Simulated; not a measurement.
Cl3GaH3N

```xyz
8

Ga   -0.3435   -0.1781   -0.9572
Cl    0.6224    1.4632   -2.0166
Cl    0.4551   -2.1759   -1.2991
Cl   -2.4931   -0.0169   -0.6424
H     0.9573    1.0057    0.9902
N     0.3514    0.1806    0.9840
H     0.8860   -0.6236    1.3236
H    -0.4357    0.3448    1.6176
```

These are results of RKS B3LYP/def2-SVP, not measurements.

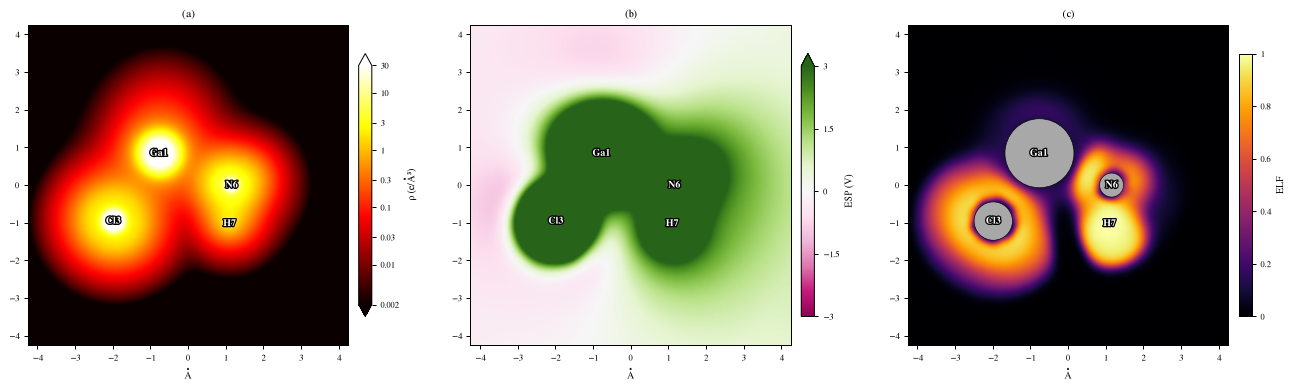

Figure 1. (a) electron density; (b) molecular electrostatic potential; (c) electron localisation function on the plane of atoms Ga1, N6 and H7. Grey discs cover the atomic cores in the ELF map.

### Describe what can be read from this map.

- The plane passes through Ga, Cl, N and H nuclei.
- Ga–N (2.09 Å): the density is about 0.52 e/Å³ at the midpoint; the ELF peaks at about 0.95 in the valence shell of N, 0.7 Å from its nucleus, and is about 0.35 at the midpoint.
- Ga–Cl (2.18 Å): ρ is about 0.64 e/Å³ halfway; the ELF peaks at about 0.85 in the valence shell of Cl, 0.8 Å from its nucleus, and is about 0.55 at the midpoint.
- N–H (1.02 Å): the density is about 2.8 e/Å³ at the midpoint; the ELF climbs to about 1 towards the hydrogen, as it does in any bond to H; an ordinary covalent bond to hydrogen.
- The ELF also peaks beside Cl3, away from the bonds: lone-pair regions.
- In this plane, outside the dense part of the molecule, the potential is most negative (−0.9 V) near Cl3.

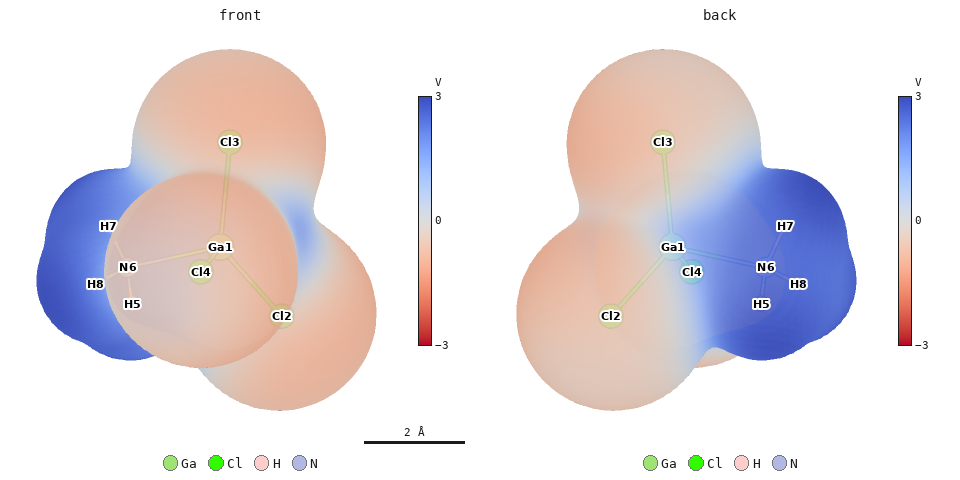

Figure 2. The electrostatic potential painted on the density surface at 0.002 e/bohr³, seen from the front and from behind; red is negative and blue positive.

### Where is the surface potential most negative and most positive?

The most negative region (about −1.0 V, or −23 kcal/mol for a unit charge) lies over Cl2, Cl3 and Cl4, the most positive (about +2.9 V, or +67 kcal/mol for a unit charge) over H5, H7 and H8.

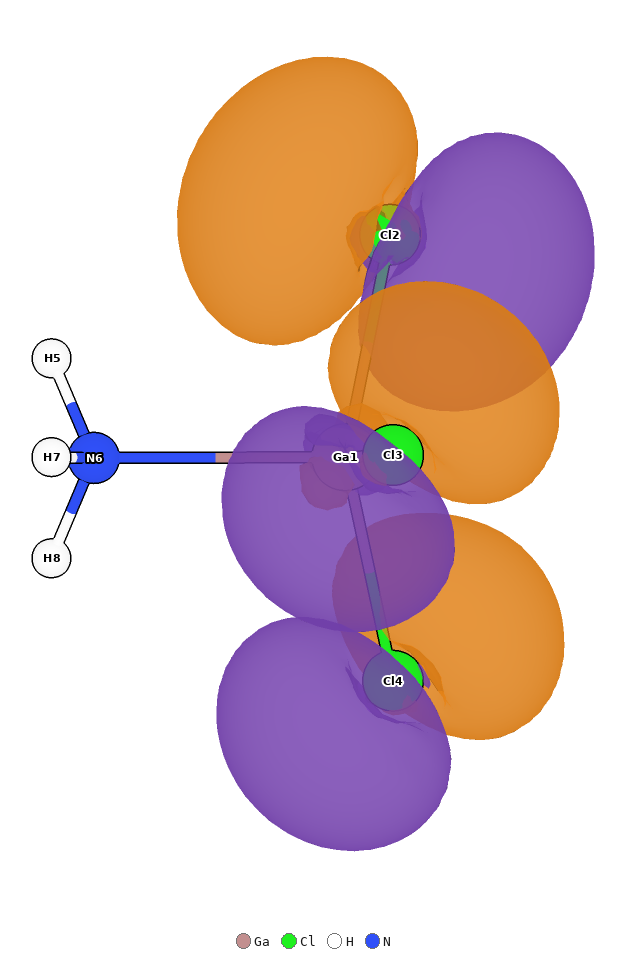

Figure 3. The HOMO−1 at ±0.08 Å⁻³ᐟ² (orange and purple are the two phases), seen from one side.

### Where does this orbital lie, and at what energy?

Its weight (Hirshfeld) is mainly on Cl2 (about 50 %), Cl3 (about 25 %) and Cl4 (about 25 %); largely a combination of lone pairs on Cl2, Cl3 and Cl4. It is one of a degenerate set, so its orientation is arbitrary. Its energy is −8.24 eV.

Run time: the B3LYP/def2-SVP relaxation behind this (8 atoms in its input) took 45 s (wall time) on 2 threads of Intel Xeon Platinum 8488C (Sapphire Rapids), with a peak memory of 0.32 GiB. Command: `dft run input.yaml --threads 2 --pin off --max-ram 3072MiB --backend cpu --events-out ev --progress --plain --runs-dir out`. The host was shared, and the program was a development build.
